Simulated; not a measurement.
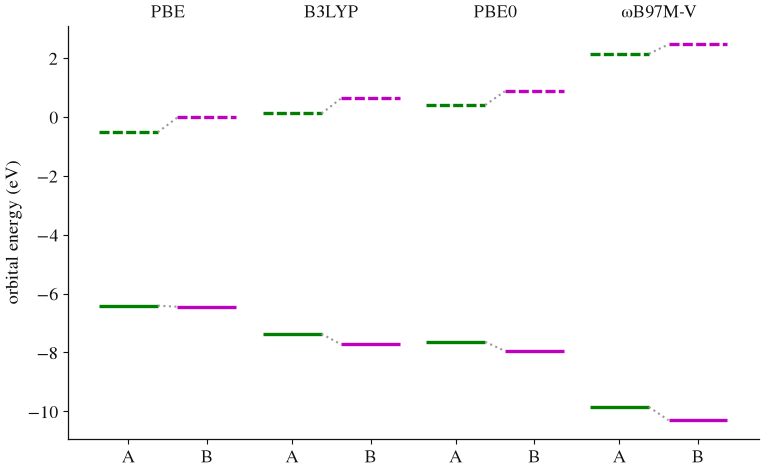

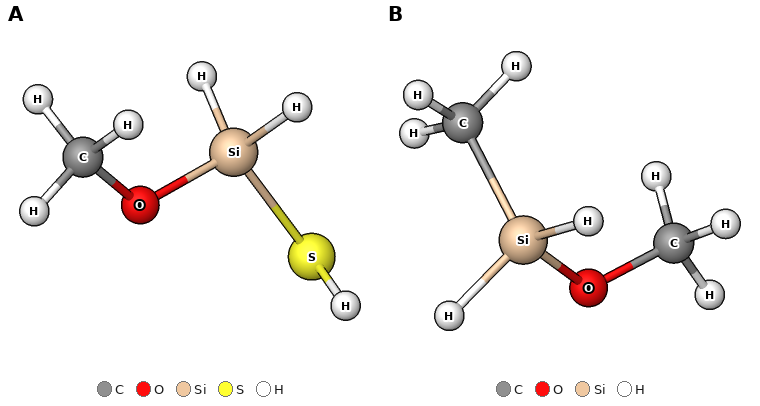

One change: A, CH₆OSSi (SMILES CO[SiH2]S), becomes B, C₂H₈OSi (SMILES CO[SiH2]C). SH on Si is replaced by CH₃. HOMO (solid) and LUMO (dashed) computed in def2-TZVPP at PBE0-D4/def2-TZVP geometries, both minima by their frequencies, gas phase. Empty levels above zero depend strongly on the basis.

What does the change do to HOMO and LUMO?

PBE: the HOMO falls by 0.04 eV, the LUMO rises by 0.51 eV, and the separation goes from 5.89 to 6.43 eV. B3LYP: the HOMO falls by 0.36 eV, the LUMO rises by 0.52 eV, and the separation goes from 7.48 to 8.36 eV. PBE0: the HOMO falls by 0.31 eV, the LUMO rises by 0.47 eV, and the separation goes from 8.04 to 8.82 eV. ωB97M-V: the HOMO falls by 0.45 eV, the LUMO rises by 0.32 eV, and the separation goes from 11.99 to 12.77 eV.

Do the functionals agree on the effect?

They agree on the direction for both levels; the HOMO shift lies between −0.45 and −0.04 eV and the LUMO shift between 0.32 and 0.52 eV, while the separations themselves differ by up to 6.3 eV between functionals.

Note: one conformer of each flexible molecule.
